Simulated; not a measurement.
## Ce5ZrS6 (Ce on 83 % of the Zr sites, one arrangement): spectral function in the small cell's zone

Wanted: the spectral function A(k,E) of Ce5ZrS6 (Ce on 83 % of the Zr sites, one arrangement) along the parent's path. Spin–orbit coupling is left out of the bands unless a step names it.

Program: an electronic-structure code. Level of theory: DFT, PBE+U, plane-wave PAW, default files, scalar-relativistic. Results are calculated unless marked as measured.

The structure was built from a prototype and need not be the compound's stable phase.

In doubt: warnings of the run leave room for a lower electronic state, so energies may not be the lowest and differences between runs may mislead; a part-filled 4f shell, where there is one, can sit in one of many states, so energies may not be the lowest and differences between runs may mislead; derivatives with an open 4f shell can jump between states, which bears on forces and vibrations.

**1. Set-up**

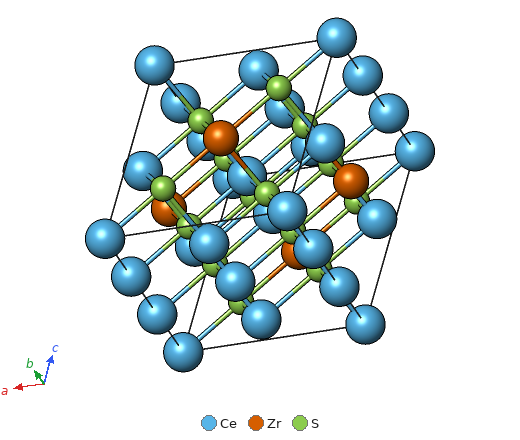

The starting structure, seen from a free direction (cerium blue, zirconium orange, sulfur green). This picture shows the conventional cell, with its axes. Some periodic images of atoms are drawn too.

**2. Relaxing the atoms**

Atoms near a foreign or missing neighbour move off the ideal sites, so they are relaxed first.

input.yaml reads:

```yaml
crystal:
  lattice:
    - [2.856, -2.856, -5.712]
    - [2.856, 5.712, 2.856]
    - [2.856, -2.856, 5.712]
  atoms:
    - { symbol: Ce, position: [0.6666666667, 0.3333333333, 0.0], spin: 1.0 }
    - { symbol: Ce, position: [0.5, 0.0, 0.5], spin: 1.0 }
    - { symbol: Ce, position: [0.8333333333, 0.6666666667, 0.5], spin: 1.0 }
    - { symbol: Ce, position: [0.0, 0.0, 0.0], spin: 1.0 }
    - { symbol: Ce, position: [0.3333333333, 0.6666666667, 0.0], spin: 1.0 }
    - { symbol: Zr, position: [0.1666666667, 0.3333333333, 0.5] }
    - { symbol: S, position: [0.75, 0.0, 0.25] }
    - { symbol: S, position: [0.5833333333, 0.6666666667, 0.75] }
    - { symbol: S, position: [0.9166666667, 0.3333333333, 0.75] }
    - { symbol: S, position: [0.0833333333, 0.6666666667, 0.25] }
    - { symbol: S, position: [0.4166666667, 0.3333333333, 0.25] }
    - { symbol: S, position: [0.25, 0.0, 0.75] }
magnetization:
  spin_polarized: true
kpoints:
  mp_grid: { grid: [4, 4, 4] }
scf:
  occupations: { method: fermi_dirac, width: 0.02 }
  n_extra_bands: 11
hamiltonian:
  xc: pbe
  pseudopotentials: { kind: paw }
  hubbard: [{ species: Ce, l: f, u_eff: 5 }]
output:
  forces: true
relax:
  f_tol: 0.04
  max_steps: 40
```

Started as:

```
> dft run input.yaml --threads 4 --pin off --max-ram 12288MiB --backend cpu --events-out ev --progress --plain --runs-dir out
```

Numbers of over 12 decimals in the logs are rounded to 6 here.

Output:

```text
Warning: the band count 65 (scf.n_extra_bands) hosts the net moment |M| = 5.0000 μB (N_el = 108) but caps the reachable moment at 2·n_bands − N_el = 22.0000 μB, below the 69 bands that the automatic rule leaves for it — a moment growing past the seed, or the majority channel's smearing tail, pins there with fewer empty majority states than that count leaves; raise or omit scf.n_extra_bands unless the cap is intended
Ce: projections on atomic orbitals take those of the free atom [Kr 4d10] 4f1 5s2 5p6 5d1 6s2, of charge +0.00 (hamiltonian.pseudopotentials.projection_atoms); the dataset's partial waves leave at most 1.4e-5 of an orbital's norm unspanned inside its sphere
Zr: projections on atomic orbitals take those of the free atom [Ar 3d10] 4s2 4p6 4d2 5s2, of charge +0.00 (hamiltonian.pseudopotentials.projection_atoms); the dataset's partial waves leave at most 4.4e-6 of an orbital's norm unspanned inside its sphere
S: projections on atomic orbitals take those of the free atom [Ne] 3s2 3p4, of charge +0.00 (hamiltonian.pseudopotentials.projection_atoms); the dataset's partial waves leave at most 1.6e-7 of an orbital's norm unspanned inside its sphere
scf.n_extra_bands = 11 over 54 filled bands (N_el = 108.0): the run solves 65 bands
Engine: dft, x86_64-unknown-linux-gnu
Pseudopotentials: kind: paw
Pseudopotential: Ce, paw, valence charge 12, recommended cutoff 420 eV (normal), Ce.paw
Pseudopotential: Zr, paw, valence charge 12, recommended cutoff 420 eV (normal), Zr.paw
Pseudopotential: S, paw, valence charge 6, recommended cutoff 420 eV (normal), S.paw
Functional definition: PBE
  parameter kappa = 0.804
  parameter beta = 0.066725
  exchange = pbe_x(kappa = kappa, mu = beta*pi^2/3)
  correlation = pbe_c(beta = beta)
Crystal: 12 atoms, lattice volume = 279.548 Å³
Basis set: ecut = 420 eV, 5487 PW (Γ), exchange–correlation on 96×96×96 points (8 copies of the dense FFT grid, shifted against one another)
Bands: 65, of which v1, the nominal top of the filled ones, is band 54 counted from 1 (53 counted from 0)
Symmetry: 4 space group operations
Space group: C2/m (ITA 12), of the structure as read, at distance tolerance 6.5e-5 Å
Magnetic group: BNS 12.58 (UNI 65), of the structure as read, at distance tolerance 6.5e-5 Å
k-points: 24 of 64
Non-local potential: Ce, projectors of the file, l = 0: 3, l = 1: 2, l = 2: 2, l = 3: 3
Non-local potential: Zr, projectors of the file, l = 0: 3, l = 1: 2, l = 2: 2, l = 3: 2
Non-local potential: S, projectors of the file, l = 0: 2, l = 1: 2, l = 2: 2
PAW form: soft (Blöchl's): semilocal exchange-correlation on the pseudo side does not see the compensation charge
PAW one-centre angular grid: Ce, 590 points (default); XC on 64 Gauss nodes
PAW one-centre angular grid: Zr, 590 points (default); XC on 64 Gauss nodes
PAW one-centre angular grid: S, 110 points (default); XC on 64 Gauss nodes
Initial density: superposition of atomic densities (chi_scale 0.1, normalization cell, long waves kept (reshape's long-wave potential 0.01 eV rms))
Starting moments: Σ|m| = 5 μB on 5 of 12 sites
Initial wavefunctions: pseudopotential atomic-orbital guess
Functional: x = pbe(κ = 0.804, μ = 0.219515), c = pbe(β = 0.066725)
SCF iter   1: F=—  HF=-42460.565886 eV  |F-HF|=—  |Δ(HF+E_count)|=         —  Δρ=1.06e-1 (↑1.06e-1 ↓8.26e-2)  dr2=5.99e1  dr2_m=2.52e0  M=1.391 μB ∫|m|=1.396 μB  β_m=0.30  ethr=3.10e-3  ⟨swp⟩=9.0  Hψ=15415  notcnv=0
Mixer restart at iter 1: flushing history
preconditioner: auto → Kerker (q_TF=auto, 2.328 Å⁻¹)  [metal: Δε(μ)=0.008 eV  Ē_g=11.217 eV  σ=0.020 eV  W_gap=0.10  n_scr=62 (ndim 8)  ℏωp=21.1 eV  f_vac=0.001  D(μ)=9.72/eV (n_scr^D=76)]
spin=Collinear: Kerker preconditioning applied to the charge; magnetization (m = ρ↑ − ρ↓) channel mixes plain (no charge-response kernel on spin).
SCF iter   2: F=—  HF=-42484.468395 eV  |F-HF|=—  |Δ(HF+E_count)|=    2.39e1  Δρ=5.91e-2 (↑4.06e-2 ↓5.91e-2)  dr2=1.06e1  dr2_m=6.40e-1  M=3.913 μB ∫|m|=3.913 μB  β_m=0.39  ethr=3.10e-3  ⟨swp⟩=8.1  Hψ=9241  notcnv=0  defer=137
SCF iter   3: F=—  HF=-42484.793428 eV  |F-HF|=—  |Δ(HF+E_count)|=   3.25e-1  Δρ=2.68e-2 (↑1.52e-2 ↓2.68e-2)  dr2=1.22e0  dr2_m=1.78e-1  M=2.591 μB ∫|m|=2.844 μB  β_m=0.50  ethr=3.10e-3  ⟨swp⟩=14.0  Hψ=16981  notcnv=0  defer=194
SCF iter   4: F=—  HF=-42480.496472 eV  |F-HF|=—  |Δ(HF+E_count)|=    4.30e0  Δρ=1.96e-2 (↑8.75e-3 ↓1.96e-2)  dr2=1.77e0  dr2_m=2.49e-1  M=0.023 μB ∫|m|=2.179 μB  β_m=0.75  ethr=1.13e-3  ⟨swp⟩=12.5  Hψ=13949  notcnv=1  defer=245
SCF iter   5: F=—  HF=-42485.269558 eV  |F-HF|=—  |Δ(HF+E_count)|=    4.77e0  Δρ=1.21e-2 (↑1.19e-2 ↓1.21e-2)  dr2=5.02e-2  dr2_m=3.52e-1  M=2.509 μB ∫|m|=2.876 μB  β_m=0.63  ethr=1.13e-3  ⟨swp⟩=10.9  Hψ=11552  notcnv=0  defer=215
SCF iter   6: F=—  HF=-42485.935085 eV  |F-HF|=—  |Δ(HF+E_count)|=   6.66e-1  Δρ=1.89e-2 (↑1.89e-2 ↓1.59e-2)  dr2=7.08e-2  dr2_m=7.43e-1  M=3.034 μB ∫|m|=3.467 μB  β_m=0.63  ethr=4.65e-5  ⟨swp⟩=10.2  Hψ=10846  notcnv=0  defer=246
SCF iter   7: F=—  HF=-42487.391783 eV  |F-HF|=—  |Δ(HF+E_count)|=    1.46e0  Δρ=2.52e-2 (↑2.52e-2 ↓2.03e-2)  dr2=1.27e-1  dr2_m=1.28e0  M=3.628 μB ∫|m|=4.209 μB  β_m=0.81  ethr=4.65e-5  ⟨swp⟩=9.0  Hψ=10181  notcnv=0  defer=323
SCF iter   8: F=—  HF=-42488.364350 eV  |F-HF|=—  |Δ(HF+E_count)|=   9.73e-1  Δρ=2.74e-2 (↑2.74e-2 ↓2.11e-2)  dr2=1.85e-1  dr2_m=1.46e0  M=3.991 μB ∫|m|=4.602 μB  β_m=0.91  ethr=4.65e-5  ⟨swp⟩=9.6  Hψ=9882  notcnv=0  defer=317
SCF iter   9: F=—  HF=-42488.874557 eV  |F-HF|=—  |Δ(HF+E_count)|=   5.10e-1  Δρ=2.62e-2 (↑2.62e-2 ↓2.08e-2)  dr2=1.33e-1  dr2_m=1.37e0  M=4.134 μB ∫|m|=4.784 μB  β_m=0.59  ethr=4.65e-5  ⟨swp⟩=10.2  Hψ=11098  notcnv=0  defer=313
SCF iter  10: F=—  HF=-42487.695982 eV  |F-HF|=—  |Δ(HF+E_count)|=    1.18e0  Δρ=1.91e-2 (↑1.91e-2 ↓1.49e-2)  dr2=1.05e-1  dr2_m=6.98e-1  M=3.727 μB ∫|m|=4.268 μB  β_m=0.98  ethr=4.65e-5  ⟨swp⟩=10.5  Hψ=10678  notcnv=0  defer=337
SCF iter  11: F=—  HF=-42486.074349 eV  |F-HF|=—  |Δ(HF+E_count)|=    1.62e0  Δρ=1.61e-2 (↑1.61e-2 ↓7.89e-3)  dr2=1.65e-1  dr2_m=3.53e-1  M=2.986 μB ∫|m|=3.634 μB  β_m=0.11  ethr=4.65e-5  ⟨swp⟩=10.9  Hψ=12096  notcnv=0  defer=303
SCF iter  12: F=—  HF=-42486.161272 eV  |F-HF|=—  |Δ(HF+E_count)|=   8.69e-2  Δρ=1.47e-2 (↑1.47e-2 ↓7.39e-3)  dr2=1.46e-1  dr2_m=2.92e-1  M=2.862 μB ∫|m|=3.519 μB  β_m=0.60  ethr=4.65e-5  ⟨swp⟩=12.9  Hψ=15591  notcnv=0  defer=275
SCF iter  13: F=—  HF=-42495.465745 eV  |F-HF|=—  |Δ(HF+E_count)|=         —  Δρ=4.51e-2 (↑4.51e-2 ↓9.31e-3)  dr2=3.75e0  dr2_m=1.80e0  M=4.414 μB ∫|m|=5.215 μB  β_m=1.00  ethr=4.65e-5  ⟨swp⟩=9.5  Hψ=10050  notcnv=0  defer=272
[...]
SCF iter  67: F=—  HF=-42493.522581 eV  |F-HF|=—  |Δ(HF+E_count)|=   6.18e-3  Δρ=1.24e-4 (↑1.24e-4 ↓9.78e-5)  dr2=5.20e-4  dr2_m=6.86e-6  M=5.226 μB ∫|m|=5.641 μB  ethr=5.77e-10  ⟨swp⟩=2.0  Hψ=18392  notcnv=0
SCF iter  68: F=—  HF=-42493.528124 eV  |F-HF|=—  |Δ(HF+E_count)|=   5.54e-3  Δρ=8.68e-5 (↑8.68e-5 ↓7.40e-5)  dr2=1.90e-4  dr2_m=3.28e-6  M=5.231 μB ∫|m|=5.649 μB  ethr=5.77e-10  ⟨swp⟩=2.0  Hψ=18181  notcnv=0
SCF iter  69: F=—  HF=-42493.531657 eV  |F-HF|=—  |Δ(HF+E_count)|=   3.53e-3  Δρ=1.29e-4 (↑1.29e-4 ↓4.74e-5)  dr2=1.73e-4  dr2_m=8.49e-6  M=5.237 μB ∫|m|=5.654 μB  ethr=5.77e-10  ⟨swp⟩=2.1  Hψ=18171  notcnv=0
SCF iter  70: F=—  HF=-42493.533042 eV  |F-HF|=—  |Δ(HF+E_count)|=   1.39e-3  Δρ=7.71e-5 (↑7.71e-5 ↓5.17e-5)  dr2=9.59e-5  dr2_m=5.98e-6  M=5.239 μB ∫|m|=5.657 μB  ethr=5.77e-10  ⟨swp⟩=2.0  Hψ=17047  notcnv=0
SCF iter  71: F=—  HF=-42493.534209 eV  |F-HF|=—  |Δ(HF+E_count)|=   1.17e-3  Δρ=3.80e-5 (↑3.80e-5 ↓2.15e-5)  dr2=3.53e-6  dr2_m=1.73e-6  M=5.242 μB ∫|m|=5.656 μB  ethr=5.77e-10  ⟨swp⟩=2.0  Hψ=16977  notcnv=0
SCF iter  72: F=—  HF=-42493.535028 eV  |F-HF|=—  |Δ(HF+E_count)|=   8.19e-4  Δρ=2.51e-5 (↑2.51e-5 ↓1.81e-5)  dr2=6.21e-6  dr2_m=4.35e-7  M=5.246 μB ∫|m|=5.657 μB  ethr=5.77e-10  ⟨swp⟩=1.9  Hψ=15813  notcnv=0
SCF iter  73: F=—  HF=-42493.535448 eV  |F-HF|=—  |Δ(HF+E_count)|=   4.20e-4  Δρ=2.40e-5 (↑2.40e-5 ↓1.41e-5)  dr2=4.78e-6  dr2_m=4.49e-7  M=5.250 μB ∫|m|=5.657 μB  ethr=5.77e-10  ⟨swp⟩=2.0  Hψ=14370  notcnv=0
SCF iter  74: F=—  HF=-42493.535726 eV  |F-HF|=—  |Δ(HF+E_count)|=   2.79e-4  Δρ=2.16e-5 (↑2.16e-5 ↓1.15e-5)  dr2=5.44e-6  dr2_m=2.35e-7  M=5.253 μB ∫|m|=5.657 μB  ethr=5.77e-10  ⟨swp⟩=2.0  Hψ=14256  notcnv=0
SCF iter  75: F=—  HF=-42493.535880 eV  |F-HF|=—  |Δ(HF+E_count)|=   1.53e-4  Δρ=1.52e-5 (↑1.52e-5 ↓1.00e-5)  dr2=3.76e-6  dr2_m=1.25e-7  M=5.255 μB ∫|m|=5.657 μB  ethr=5.77e-10  ⟨swp⟩=1.9  Hψ=13732  notcnv=0
SCF iter  76: F=—  HF=-42493.535948 eV  |F-HF|=—  |Δ(HF+E_count)|=   6.88e-5  Δρ=1.06e-5 (↑1.06e-5 ↓6.16e-6)  dr2=1.00e-6  dr2_m=1.04e-7  M=5.256 μB ∫|m|=5.658 μB  ethr=5.77e-10  ⟨swp⟩=2.0  Hψ=13218  notcnv=0
SCF iter  77: F=—  HF=-42493.535991 eV  |F-HF|=—  |Δ(HF+E_count)|=   4.28e-5  Δρ=7.01e-6 (↑7.01e-6 ↓3.56e-6)  dr2=2.00e-7  dr2_m=4.70e-8  M=5.257 μB ∫|m|=5.657 μB  ethr=5.77e-10  ⟨swp⟩=1.9  Hψ=12100  notcnv=0
SCF iter  78: F=—  HF=-42493.536034 eV  |F-HF|=—  |Δ(HF+E_count)|=   4.26e-5  Δρ=5.60e-6 (↑5.60e-6 ↓3.80e-6)  dr2=3.18e-7  dr2_m=3.22e-8  M=5.258 μB ∫|m|=5.657 μB  ethr=1.85e-10  ⟨swp⟩=2.0  Hψ=13704  notcnv=0
SCF iter  79: F=—  HF=-42493.536083 eV  |F-HF|=—  |Δ(HF+E_count)|=   4.96e-5  Δρ=4.04e-6 (↑4.04e-6 ↓3.14e-6)  dr2=1.22e-7  dr2_m=2.18e-8  M=5.260 μB ∫|m|=5.657 μB  ethr=1.85e-10  ⟨swp⟩=2.0  Hψ=13438  notcnv=0
SCF iter  80: F=—  HF=-42493.536123 eV  |F-HF|=—  |Δ(HF+E_count)|=   3.98e-5  Δρ=2.87e-6 (↑2.87e-6 ↓2.37e-6)  dr2=6.23e-8  dr2_m=6.50e-9  M=5.262 μB ∫|m|=5.657 μB  ethr=9.26e-11  ⟨swp⟩=2.0  Hψ=14370  notcnv=0
SCF iter  81: F=-42493.536142 eV  HF=-42493.536142 eV  |F-HF|=4.12e-8  |Δ(HF+E_count)|=   1.90e-5  Δρ=1.91e-6 (↑1.91e-6 ↓1.75e-6)  dr2=2.49e-8  dr2_m=4.02e-9  M=5.264 μB ∫|m|=5.656 μB  ethr=5.77e-11  ⟨swp⟩=2.0  Hψ=13757  notcnv=0
SCF iter  82: F=-42493.536142 eV  HF=-42493.536142 eV  |F-HF|=4.12e-8  |Δ(HF+E_count)|=  7.28e-12  Δρ=1.91e-6 (↑1.91e-6 ↓1.76e-6)  dr2=2.49e-8  dr2_m=4.02e-9  M=5.264 μB ∫|m|=5.656 μB  ethr=2.31e-11  ⟨swp⟩=2.0  Hψ=13987  notcnv=0
SCF 1 converged in 82 iterations: F = -42493.536142 eV  dr2 = 2.49e-8
WARN: a single-point calculation of the run's input, under the relaxation's own `scf.mixing.negative_modes` where the relaxation goes by `scf.lower_state_search: light` itself or types `scf.max_iter`, was made at the relaxed geometry, from the atoms, in 82 SCF iterations in all. It converged +5.5 meV from the relaxation's final energy, with moments (0.99, 0.99, 0.99, 1.00, 1.00, -0.05, -0.01, -0.01, -0.01, -0.01, -0.01, -0.01 Bohr magnetons, atom by atom), which does not count as lower, and the relaxation's result stands. No further magnetic order was relaxed to its end, and one can end lower (see `relax.adjacent_minimum`). [rest of the remark cut]
SCF converged after 9 iterations
Magnetization: 5.1842 μB (56.5921 up, 51.4079 down)
Absolute magnetization: 5.5705 μB (∫|ρ↑−ρ↓|, with the PAW one-centre terms)
Spin contamination: 0.0753 ħ² per cell (⟨S²⟩ above its minimum at these occupations)
Per-site moments (μB) at R_I (Å): [(0.987888, 1.181710), (0.988788, 1.179539), (0.988788, 1.179539), (0.987529, 1.180727), (0.987529, 1.180727), (-0.068961, 1.118046), (-0.00776708, 1.118046), (-0.00776708, 1.118046), (-0.00741248, 1.127458), (-0.00776708, 1.118046), (-0.00741248, 1.127458), (-0.00776708, 1.118046)]
Free energy (F): -42493.541659 eV
Harris-Foulkes:  -42493.541659 eV  (|F-HF|=6.51e-8)
Internal energy: -42493.531994 eV  (E = F + TS)
E sigma→0 (E₀):  -42493.536827 eV
Entropy (-TS):   -0.009666 eV (-0.805 meV/atom)
Fermi energy:    12.798945 eV
--- Per-component energies (eV) ---
  E_band       = -132.949126
  E_kinetic    = 2827.603937
  E_local      = -3172.252163  (includes V_loc(G=0)·N_el)
  E_nonlocal   = 60.619459
  E_hartree    = 1028.633463
  E_xc         = -1863.240424
  E_vxc        = -1958.676446  (∫ρ·V_xc dr)
  E_hubbard    = 1.562813  (on-site DFT+U / exact-exchange correction)
  E_vhub       = -10.796733  (the Hubbard potential's part of the band-sum identity)
  E_paw        = -33956.359359  (= ΣΔE_a)
  E_vpaw       = 63.286639  (= ΣTr[D̂ρ^β])
  E_aug_tail   = 0.000035  (compensation charges beyond the density's cutoff)
  E_ewald      = -7420.099754
  E_smearing   = -0.009666  (= −TS)
  E_closure    = 0.000000  (closes the sum)
  Σ components = -42493.541659   (vs F -42493.541659, Δ=0.00e0)
--- Forces (eV/Å), atoms counted from 1 ---
  atom   1  Ce     0.00000000     0.00000000     0.00000000
  atom   2  Ce     0.00244759     0.00244759     0.00000000
  atom   3  Ce    -0.00244759    -0.00244759     0.00000000
  atom   4  Ce     0.00278386     0.00278386     0.00000000
  atom   5  Ce    -0.00278386    -0.00278386     0.00000000
  atom   6  Zr     0.00000000     0.00000000     0.00000000
  atom   7  S      0.00474167    -0.00229561    -0.01052736
  atom   8  S     -0.00474167     0.00229561     0.01052736
  atom   9  S      0.01920802    -0.01920802    -0.00475114
  atom  10  S      0.00229561    -0.00474167    -0.01052736
  atom  11  S     -0.01920802     0.01920802     0.00475114
  atom  12  S     -0.00229561     0.00474167     0.01052736
  max |Σ_I F_I| component: 3.47e-18 eV/Å
--- Band table (eV; the first three rows and the last of 48) ---
  k-point 0 ↑: bands = [... 50 lower, 9.8554, 9.9337, 9.9342, 12.4229, 12.4780, 12.5133, 12.8912, 12.9307, ... 7 higher]
  k-point 1 ↑: bands = [... 50 lower, 9.8100, 9.8594, 9.9597, 12.6007, 12.7215, 12.7496, 12.9715, 13.0052, ... 7 higher]
  k-point 2 ↑: bands = [... 50 lower, 9.7954, 9.8338, 9.9777, 12.8912, 12.9268, 12.9660, 13.0809, 13.1003, ... 7 higher]
  k-point 23 ↓: bands = [... 50 lower, 12.0952, 13.1205, 13.1912, 13.3326, 13.7385, 13.8185, 14.4058, 14.4315, ... 7 higher]
--- Relaxed structure (4 steps of the walk, 4 accepted, 0 SCFs on fresh bases) ---
  F+E_penalty+E_count = -42493.54165936 eV   max|allowed force component| = 1.921e-2 eV/Å
  atoms:
    - { symbol: Ce, position: [0.666667, 0.333333, -5.551115123125783e-17] }
    - { symbol: Ce, position: [0.500653, 0.00130644, 0.5] }
    - { symbol: Ce, position: [0.832680, 0.665360, 0.5] }
    - { symbol: Ce, position: [-0.00492384, -0.00984767, 4.456263283316593e-19] }
    - { symbol: Ce, position: [0.338257, 0.676514, -2.5308173960912803e-19] }
    - { symbol: Zr, position: [0.166667, 0.333333, 0.5] }
    - { symbol: S, position: [0.771391, 0.016403, 0.263183] }
    - { symbol: S, position: [0.561942, 0.650263, 0.736817] }
    - { symbol: S, position: [0.931336, 0.333333, 0.743145] }
    - { symbol: S, position: [0.088321, 0.650263, 0.263183] }
    - { symbol: S, position: [0.401997, 0.333333, 0.256855] }
    - { symbol: S, position: [0.245012, 0.016403, 0.736817] }
```

Wall time 21 min (4 threads of Intel Xeon Platinum 8375C at 2.90GHz (Ice Lake), shared host); peak memory 3.1 GiB.

Step by step:

```tsv
step	energy less that of the first step (eV)	largest force component (eV/Å)
1	0.0000	0.8152
2	-0.3490	0.4932
3	-0.4246	0.0600
4	-0.4282	0.0192
4	-0.4282	0.0192
```

The run keeps the 4 symmetry operations that it works with, so distortions that break them were not tested.

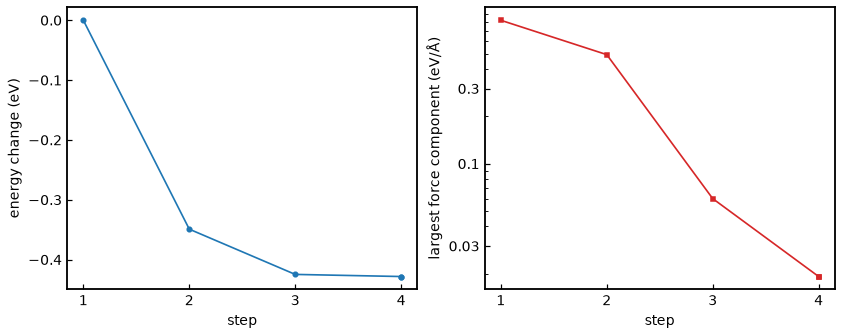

Energy and largest force along the relaxation.

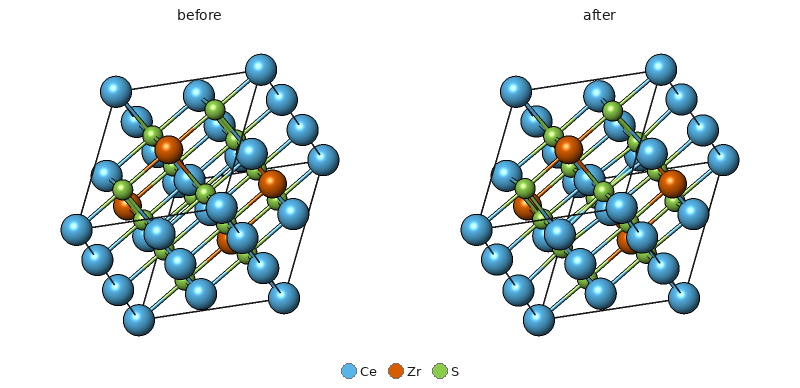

Before and after, at one scale.

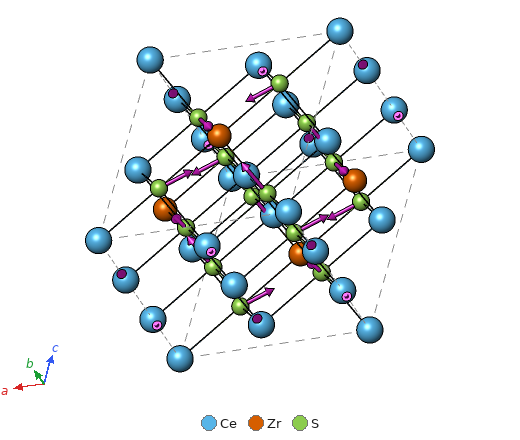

Displacements in the relaxation, exaggerated; the longest in the cell stands for 0.15 Å. Some periodic images of atoms are drawn too.

The atoms that moved most (Å):

```tsv
atom	dx	dy	dz	length
S10	0.005	-0.146	0.000	0.146
S7	0.146	-0.005	0.000	0.146
S12	-0.005	0.146	0.000	0.146
S8	-0.146	0.005	0.000	0.146
S11	-0.022	0.022	0.123	0.127
S9	0.022	-0.022	-0.123	0.127
Ce4	-0.042	-0.042	0.000	0.060
Ce5	0.042	0.042	0.000	0.060
```

This step gave:

```yaml
free_energy: -42493.5417 eV
energy_at_zero_smearing: -42493.5368 eV
smearing_term_ts: 0.009666 eV
fermi_energy: 12.80 eV
magnetization: 5.184 μB
absolute_magnetization: 5.570 μB
symmetry_operations: 4
```

The relaxation ends 36 meV an atom lower, with a largest force component of 0.019 eV/Å.

(Continued in part 2 of 3.)

[Logs are printed without paths, hosts, clocks, repeated set-up lines and the standing remarks that a program may print on its own settings, such as how far it seeks lower states.]

[Hosts, paths, dates, database ids (printed as entryN), source tags and the programs' standing remarks are cut or masked in the printed files.]

[Maps of the electrostatic potential energy from the program leave out the sawtooth potential of an applied field or a dipole correction, so their vacuum need not be flat; work functions include it.]
